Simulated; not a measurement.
# Calculations on CH5B

**1. Relaxation**

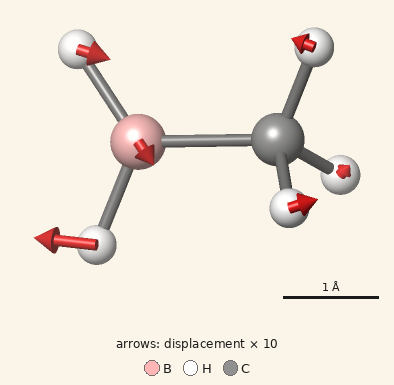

A relaxation of CH5B. The starting structure is drawn; red arrows show the displacements, 10 times their true length. The two geometries are superimposed by the best rigid fit.

A ball-and-stick model, seen at a tilt.

The run was meant to prepare an end point of a later path (reaction) calculation, from a guessed geometry; whether the relaxed structure still is that end point isn't judged here.

The calculation used an electronic-structure code, RKS B3LYP/def2-mTZVP.

Input
```yaml
crystal:
  periodic: [false, false, false]
  atoms:
    - { symbol: B, position_ang: [0.226626, 0.004188, 0.33068] }
    - { symbol: H, position_ang: [0.040158, -0.219722, 1.478949] }
    - { symbol: C, position_ang: [1.742361, 0.039924, -0.086327] }
    - { symbol: H, position_ang: [2.130471, -0.987021, 0.004795] }
    - { symbol: H, position_ang: [1.959845, 0.384507, -1.098346] }
    - { symbol: H, position_ang: [2.332452, 0.622045, 0.630335] }
    - { symbol: H, position_ang: [-0.680912, 0.15598, -0.425186] }
basis:
  gaussian: { orbitals: def2-mTZVP }
hamiltonian:
  xc: b3lyp
relax:
  f_tol: 0.03
  max_steps: 50
output:
  orbitals: {}
```

Launched with:
```bash
dft run input.yaml --threads 1 --pin off --max-ram 2048MiB --backend cpu --events-out ev --progress --plain --runs-dir out
```

What did the optimiser do to the structure, and how much energy did it gain?

Answer. The energy falls by 0.022 eV in 3 accepted moves (4 points after the start). Largest force component: 0.73 eV/Å at the start, 0.0097 eV/Å at the end. The line search rejected the trial step at point 3 of the run, counted from 0. The largest move after the best rigid fit is that of H2, 0.071 Å. By element the largest moves are H 0.071 Å, B 0.031 Å, C 0.003 Å. Some distances before and after: B1–C3 1.572 → 1.555 Å, B1–H2 1.185 → 1.194 Å. Among the angles between lasting bonds that change: H2–B1–C3 114.4° → 119.8°, H2–B1–H7 121.3° → 117.9°. Cost: 7 s on 1 thread of Arm Neoverse V1 (shared host), peak memory 0.1 GiB.

**2. Relaxation**

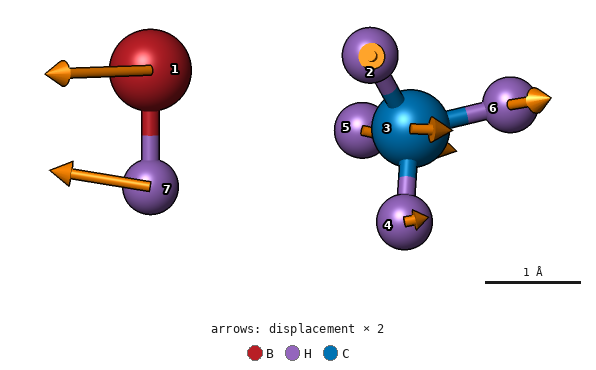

This is a relaxation of CH5B. The starting structure is drawn; orange arrows show the displacements, magnified 2 times. The two geometries are superimposed by the best rigid fit.

Style: ball-and-stick. Shown face on.

The run was meant to prepare an end point of a later path (reaction) calculation, from a guessed geometry; whether the relaxed structure still is that end point isn't judged here.

The calculation used RKS B3LYP/def2-mTZVP. (no spin polarisation; force threshold 0.03 eV/Å; at most 50 steps)

> What happened in the run?

The atom that moves furthest after the best rigid fit is B1 (0.67 Å). Largest moves by element: B 0.67 Å, H 0.55 Å, C 0.24 Å. Some distances before and after: H2–C3 1.100 → 1.091 Å. Over 9 accepted moves (10 points after the start) the energy falls by 0.069 eV. Largest force component: 0.26 eV/Å at the start, 0.023 eV/Å at the end. The line search rejected the trial step at point 3 of the run, counted from 0.

Limits of the set-up: the start holds two separate molecules, 2.4 Å apart at their closest, whose relative position is a soft coordinate and is computed without a dispersion correction.

**3. Path**

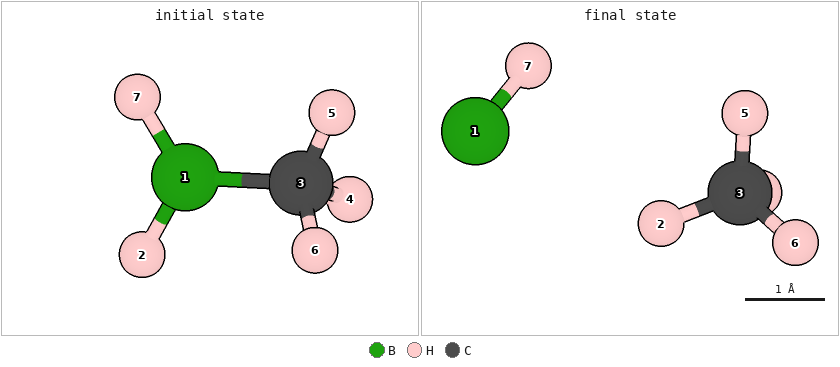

The two relaxed end points of a path for CH$_{5}$B. The picture is a ball-and-stick view, seen at a tilt.

Theory: RKS B3LYP/def2-mTZVP.

Settings: 5 movable images; climbing image; force threshold 0.03 eV/Å; iteration limit 60.

Start:
```xyz
7

B     0.2502    0.0000    0.3500
H    -0.0295   -0.2176    1.4898
C     1.7427    0.0422   -0.0847
H     2.1392   -0.9825   -0.0078
H     1.9330    0.3887   -1.1006
H     2.3596    0.6197    0.6127
H    -0.6443    0.1494   -0.4245
```

End:
```xyz
7

B    -1.5155    0.0291    0.3421
H     1.3025    0.2982    0.9600
C     2.1018    0.0748    0.2517
H     2.0325   -0.9642   -0.0682
H     2.0194    0.7300   -0.6154
H     3.0624    0.2393    0.7385
H    -1.2520   -0.4071   -0.7737
```

**Predict the minimum-energy path and its barrier.**

The energy climbs by 98.1 kcal/mol to image 3 and then falls by 12.0 kcal/mol, so the end point sits at +86.2 kcal/mol. Breaking: B1–C3 (1.56 → 2.12 at the top → 3.62 Å), B1–H2 (1.19 → 1.28 at the top → 2.90 Å). Forming: H2–C3 (2.38 → 1.36 at the top → 1.09 Å). The band converged in 15 iterations. The largest component of the band force went from 9.8 to 0.012 eV/Å. The climbing image converged on the top of the path. Its vibrational analysis gives one imaginary mode (1079i cm⁻¹), as a transition state must have.

Energies of the converged images:

| image | path (Å) | E (kcal/mol) |
| --- | --- | --- |
| 0 | 0.00 | 0.0 |
| 1 | 0.70 | 0.0 |
| 2 | 1.39 | 35.9 |
| 3 | 2.09 | 98.1 |
| 4 | 2.69 | 88.6 |
| 5 | 3.28 | 86.4 |
| 6 | 3.88 | 86.2 |

The geometry at the top of the path:

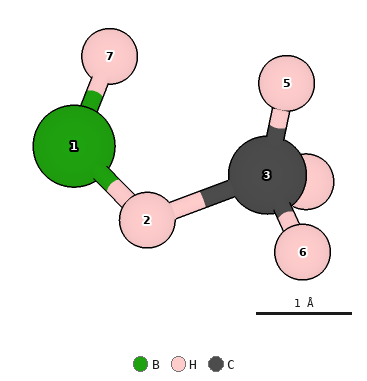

The run took 84 s on 1 thread of Arm Neoverse V1 (shared host), peak memory 0.094 GiB.
